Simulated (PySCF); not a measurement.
# Run report: C3H9GaO, NMR shielding calculation

System: C3H9GaO, SMILES CCC[O][GaH2].
Method: GIAO PBE0/pcSseg-1 NMR shielding, non-relativistic, gas phase (PySCF 2.14.0).

The geometry comes from this level: GFN2-xTB. Figures and captions count atoms from 1; the log counts them from 0 in places.

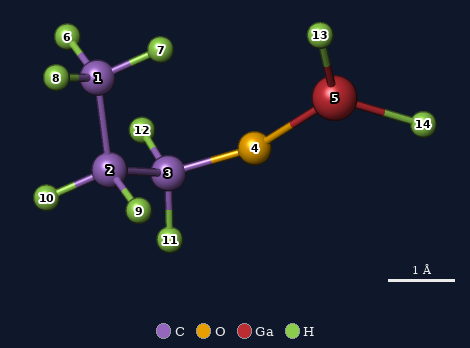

*The input geometry (ball-and-stick view, seen at a tilt; atoms are numbered from 1 in the order of the input). Sticks mark near contacts.*

## The input
```
{"job": {"kind": "nmr", "xc": "PBE0", "basis": "pcSseg-1"}, "charge": 0, "multiplicity": 1}
C     -1.399943     0.767960    -0.032394
C     -1.022678    -0.705259     0.050300
C      0.141445    -1.056984    -0.876764
O      1.346289    -0.425569    -0.504954
Ga     2.290453     0.768263     0.268159
H     -1.708915     1.027139    -1.043103
H     -0.543111     1.392282     0.240593
H     -2.217788     0.991501     0.648539
H     -0.729179    -0.954002     1.074318
H     -1.878627    -1.324826    -0.224759
H      0.310870    -2.140734    -0.852100
H     -0.107243    -0.767510    -1.905024
H      1.745951     2.050629     0.965759
H      3.771799     0.376636     0.164286
```

The first line tells a small driver script what to run in PySCF; the rest is the geometry in Å.

Machine: 1 CPU thread, shared host.

Command:
```bash
OMP_NUM_THREADS=1 python <driver script> task.json out
```

## What the program printed
```
coarse grid: 50384 points
cycle   1  E = -2118.9245336416  dE = -1.522e-01  |g| = 1.208e+00  |ddm| = 3.253e+00
cycle   2  E = -2118.3418563690  dE =  5.827e-01  |g| = 2.086e+00  |ddm| = 2.039e+00
cycle   3  E = -2119.0648785869  dE = -7.230e-01  |g| = 4.221e-01  |ddm| = 1.725e+00
cycle   4  E = -2119.0966971058  dE = -3.182e-02  |g| = 9.211e-02  |ddm| = 3.222e-01
cycle   5  E = -2119.0976149750  dE = -9.179e-04  |g| = 1.942e-02  |ddm| = 7.456e-02
cycle   6  E = -2119.0976734559  dE = -5.848e-05  |g| = 7.458e-03  |ddm| = 1.859e-02
cycle   7  E = -2119.0976857485  dE = -1.229e-05  |g| = 9.180e-04  |ddm| = 5.270e-03
cycle   8  E = -2119.0976859573  dE = -2.088e-07  |g| = 1.642e-04  |ddm| = 1.046e-03
final grid: 106472 points
cycle   9  E = -2119.0977249992  dE = -2.905e-08  |g| = 2.076e-04  |ddm| = 9.771e-04
cycle  10  E = -2119.0977249850  dE =  1.420e-08  |g| = 3.564e-04  |ddm| = 4.030e-04
cycle  11  E = -2119.0977250070  dE = -2.192e-08  |g| = 2.910e-05  |ddm| = 2.455e-04
cycle  12  E = -2119.0977250071  dE = -1.455e-10  |g| = 7.561e-06  |ddm| = 2.156e-05
```

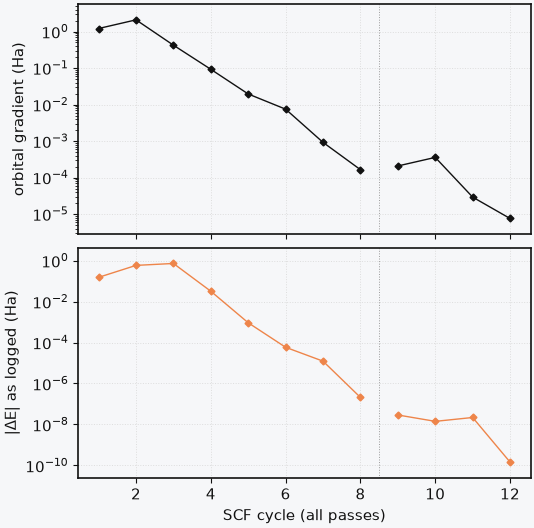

*Convergence of the self-consistent field: orbital gradient and size of the energy change against the SCF cycle. The dotted line marks the change from a coarse to the final integration grid.*

The first 8 cycles use a coarse grid, the final grid takes over at cycle 9, and the field converges after 12 cycles in all.

```
converged SCF energy = -2119.0977250071

GIAO shielding tensors (ppm)
atom      isotropic    diamagn.    paramagn.     s11        s22        s33       span
  0 C      172.269     248.834     -76.565    158.733    173.581    184.493     25.760
  1 C      153.091     249.116     -96.025    139.842    150.273    169.157     29.314
  2 C      111.242     241.778    -130.537     87.020     98.160    148.545     61.525
  3 O      197.510     400.529    -203.019     72.399    141.432    378.698    306.299
  4 Ga    1359.709    2640.227   -1280.517   1238.286   1261.756   1579.087    340.801
  5 H       30.897      30.493       0.404     27.331     28.049     37.312      9.982
  6 H       29.843      31.867      -2.023     24.157     30.299     35.074     10.917
  7 H       30.471      29.685       0.786     26.191     27.692     37.531     11.340
  8 H       30.066      31.784      -1.718     26.928     28.354     34.916      7.988
  9 H       30.132      30.316      -0.185     25.359     28.434     36.602     11.243
 10 H       26.881      28.559      -1.678     21.592     27.072     31.978     10.386
 11 H       27.443      29.460      -2.017     22.855     26.731     32.744      9.889
 12 H       25.628      28.103      -2.474     19.507     21.145     36.233     16.727
 13 H       26.451      28.101      -1.650     20.071     20.767     38.514     18.443
```

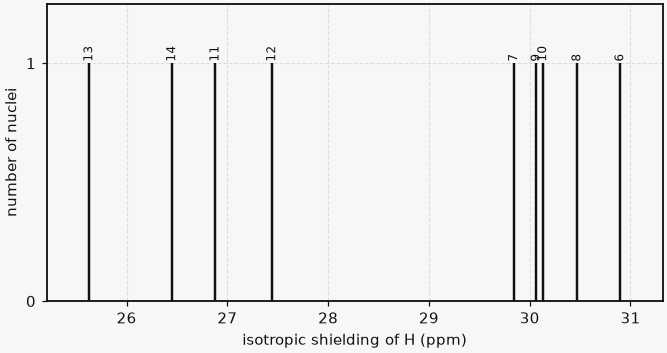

*Isotropic shieldings of the hydrogen nuclei in this fixed geometry, labelled by atom number; shielding grows to the right, so chemical shift grows to the left.*

The least shielded is H13 (25.6 ppm), the most shielded H6 (30.9 ppm).

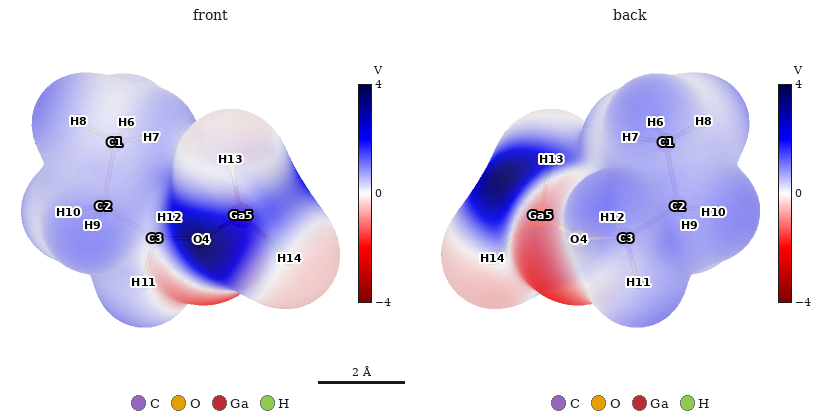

*The molecular electrostatic potential painted on the density surface at 0.004 e/bohr³, seen at a tilt and from behind; red is negative and blue positive.*

A positive charge is drawn to the negative regions and a negative charge to the positive ones. Its dipole moment is 1.19 D.

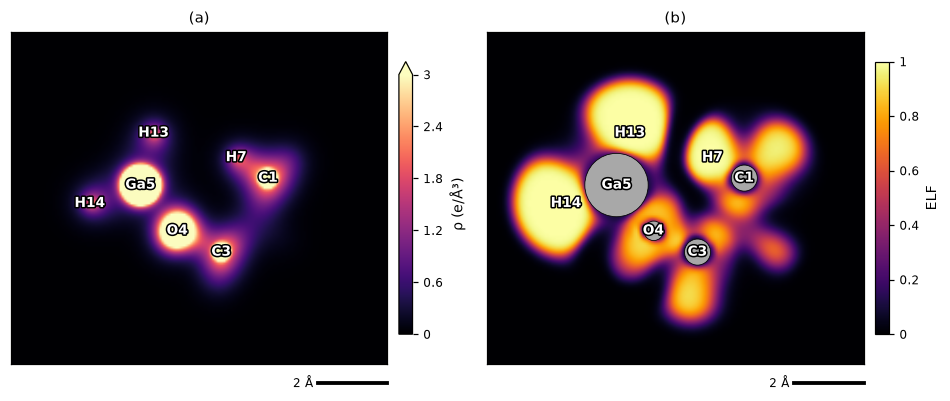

*(a) total electron density; (b) electron localisation function on the plane of atoms H13, Ga5 and H14. Grey discs, where drawn, cover atomic cores.*

Atoms in the plane: C, O, Ga and H. C–O (1.41 Å): ρ is about 2 e/Å³ halfway, with its minimum of 1.7 e/Å³ about 0.5 Å from C; the ELF peaks at about 0.90 between the atoms (a polar covalent bond). Ga–O (1.71 Å): ρ is about 1 e/Å³ halfway; the ELF peaks at about 0.80 in the valence shell of O, 0.5 Å from its nucleus, and is about 0.15 at the midpoint. C–H (1.09 Å): ρ is about 1.9 e/Å³ halfway; the ELF climbs to about 1 towards the hydrogen, as it does in any bond to H; a covalent bond by its length. Ga–H (1.54 Å): ρ is about 1.1 e/Å³ halfway, with its minimum of 0.83 e/Å³ about 0.9 Å from Ga; the ELF climbs to about 1 towards the hydrogen.

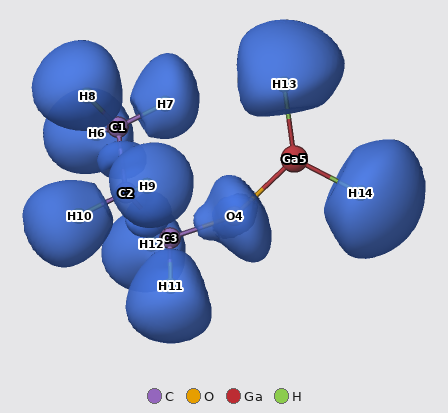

*Isosurface of the ELF at 0.75 (blue), seen face on. Core shells and regions of very low density are left out.*

## Results in brief

| quantity | value |
| --- | --- |
| outcome | converged |
| total energy | −2119.097725 hartree |
| HOMO | −7.46 eV |
| LUMO | −0.96 eV |
| dipole moment | 1.19 D |
| isotropic shielding, C | 111.2 to 172.3 ppm |
| isotropic shielding, O | 197.5 ppm |
| isotropic shielding, Ga | 1359.7 ppm |
| isotropic shielding, H | 25.6 to 30.9 ppm |
| wall time | 19 s |
| peak memory | 0.69 GiB |

## Notes

Spin–orbit coupling is left out, which matters for the heavy atoms.

Hardware used: one thread of Arm Neoverse V2. The machine was shared with other jobs.
